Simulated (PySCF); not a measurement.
**C$_{4}$H$_{4}$Cl, charge +1, SMILES `C[c+]1cc1Cl`: what the electrons do**

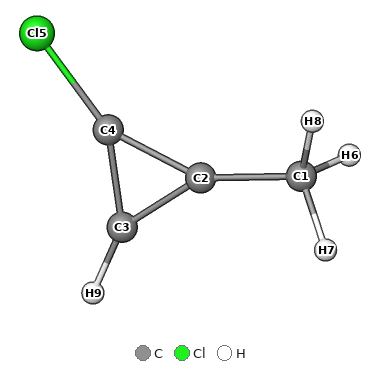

The molecule, with its atoms numbered as below. No frequency check shows the geometry to be a minimum.

Geometry (Å), atoms numbered from 1:

```
C1       2.2644    0.7431    0.0096
C2       1.1168   -0.1121    0.0049
C3       0.5609   -1.3785   -0.0002
C4      -0.2860   -0.2798   -0.0016
Cl5     -1.7852    0.3359    0.0001
H6       2.5817    0.8965   -1.0287
H7       3.1051    0.2750    0.5235
H8       2.0379    1.7240    0.4261
H9       0.6862   -2.4407    0.0006
```

Part 1: Bonding charge

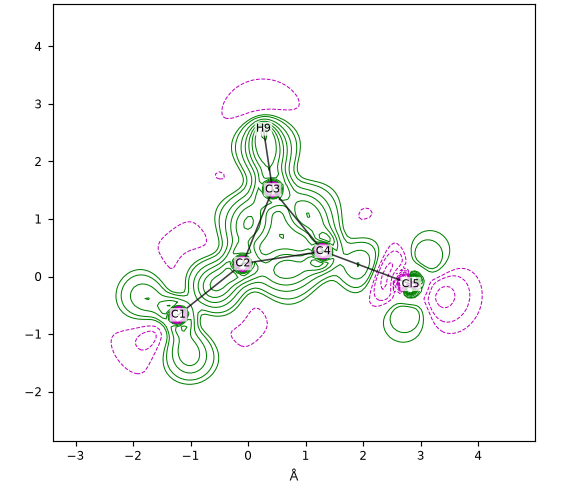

Deformation density (molecule less spherical, spin-averaged free atoms) in the plane of C1, C2, C3, C4, Cl5 and H9; contours at ±0.05 to ±0.8 e/Å³; solid green lines: gain, dashed magenta lines: loss.

Computed with PySCF, PBE/6-311G**, geometry: GFN2-xTB.

> How much density has each bond in this plane gained at its critical point, relative to the free atoms?

C3–H9: +0.75 e/Å³ at the bond critical point (bond length 1.07 Å, Mayer order 1.0). C2–C3: +0.48 e/Å³ at the bond critical point (bond length 1.38 Å, Mayer order 1.3). C3–C4: +0.45 e/Å³ at the bond critical point (bond length 1.39 Å, Mayer order 1.2). C1–C2: +0.44 e/Å³ at the bond critical point (bond length 1.43 Å, Mayer order 1.1). C2–C4: +0.41 e/Å³ at the bond critical point (bond length 1.41 Å, Mayer order 1.1). C4–Cl5: +0.29 e/Å³ at the bond critical point (bond length 1.62 Å, Mayer order 1.3). In all, 1.7 electrons gather in the regions of gain relative to the promolecule of neutral atoms (the regions of loss give up this much and the cation's charge besides).

Part 2: Local ionisation energy

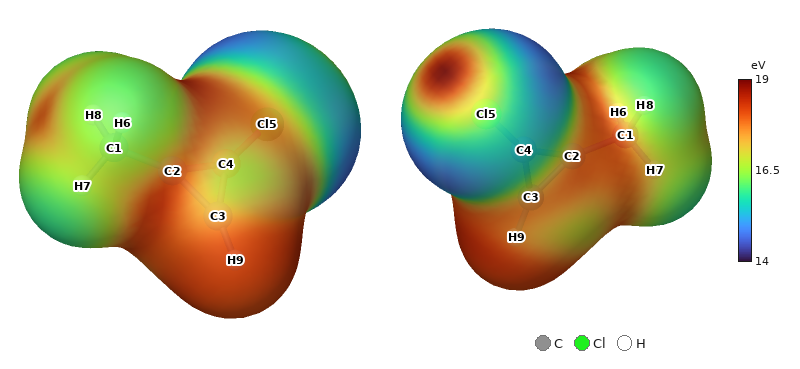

Average local ionisation energy on the surface of electron density 0.001 a.u. (back view left, front view right).

> Where are the most loosely bound electrons on this surface?

The lowest value is 14.7 eV, 2.1 Å from Cl5. Further minima include 14.7 eV, 2.1 Å from Cl5; 15.9 eV, 1.3 Å from H7; 16.8 eV, over C3, off the plane of its three bonds (1.9 Å). For comparison, the highest occupied orbital lies at −13.1 eV.

Part 3: Removing or adding an electron

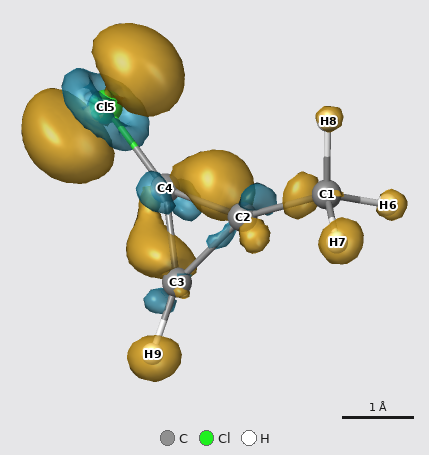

Fukui function f⁻ = ρ(N) − ρ(N−1) at fixed geometry, surfaces at ±0.05 e/Å³ (yellow positive, teal negative).

Method: M06-2X/def2-SVPD; geometry: GFN2-xTB; program: PySCF.

> Which atoms respond most to the removal of an electron?

f⁻ (Hirshfeld-condensed) is largest on Cl5 (0.48); the vertical ionisation energy is 17.04 eV (the stability of the dication's solution wasn't checked). Condensed values hint at sites of electrophilic attack but needn't mark the atom that reacts. Orbital relaxation makes it negative in places (0.16 e in all).

```json
{"atom": "C1", "f⁻": "+0.05", "charge": "−0.06"}
{"atom": "C2", "f⁻": "+0.09", "charge": "+0.15"}
{"atom": "C3", "f⁻": "+0.11", "charge": "+0.11"}
{"atom": "C4", "f⁻": "+0.07", "charge": "+0.12"}
{"atom": "Cl5", "f⁻": "+0.48", "charge": "+0.21"}
{"atom": "H6", "f⁻": "+0.04", "charge": "+0.11"}
{"atom": "H7", "f⁻": "+0.05", "charge": "+0.10"}
{"atom": "H8", "f⁻": "+0.04", "charge": "+0.10"}
{"atom": "H9", "f⁻": "+0.07", "charge": "+0.15"}
```

Part 4: Magnetic shielding

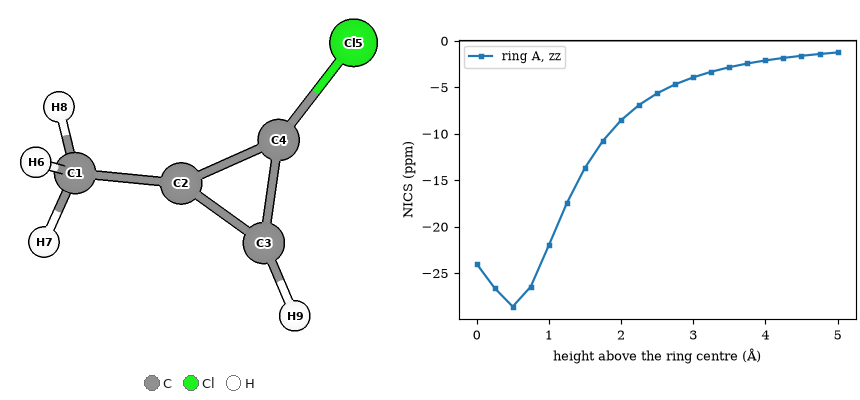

GIAO NICS scans along the ring normals; ring A: 3-membered ring C2/C3/C4.

Computed with PySCF, PBE0/def2-SVP, geometry: GFN2-xTB.

> Read the scans.

Ring A is shielded above its centre; in a three-membered ring σ bonds weigh heavily, so the values alone don't measure π aromaticity: NICSzz reaches −28.6 ppm at 0.50 Å; NICS(0) = −23.9, NICS(1) = −13.2, NICS(1)zz = −22.0 ppm.

The PySCF runs shown took 16 s, 4.8 min and 16 s on 1 thread of Arm Neoverse V1, with other jobs on the host.
